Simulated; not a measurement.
# Electron bands of 1T-MgBr₂ 5 layers

1T-MgBr₂ 5 layers, a = 3.820 Å in the plane. The bands below were computed with PBE (a plane-wave cutoff of 420 eV and 12 × 12 × 1 k-points). Zero is the top of the valence band.

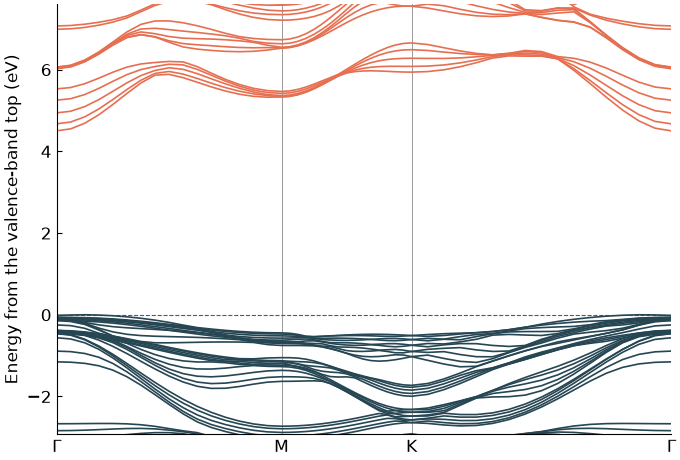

On the lines shown, the highest filled state is between Γ and M (about 12 % of the way from Γ), the lowest empty one at Γ. That makes an indirect gap of 4.50 eV. Vertical transitions start at 4.52 eV, at Γ. PBE as a rule gives too small a gap, so the measured one is probably larger. The run leaves out spin–orbit coupling, which splits some of these bands by up to a few tenths of an eV.

| point | highest filled (eV) | lowest empty (eV) | difference (eV) |
| --- | --- | --- | --- |
| Γ | −0.02 | 4.50 | 4.52 |
| M | −0.44 | 5.33 | 5.78 |
| K | −0.51 | 5.94 | 6.45 |

Run time: 74 s on 4 threads of Arm Neoverse V1, shared host (SCF, bands and DOS, PBE-D3(BJ), MgBr2, 15 atoms, k-mesh 12×12×1, cutoff 420 eV).
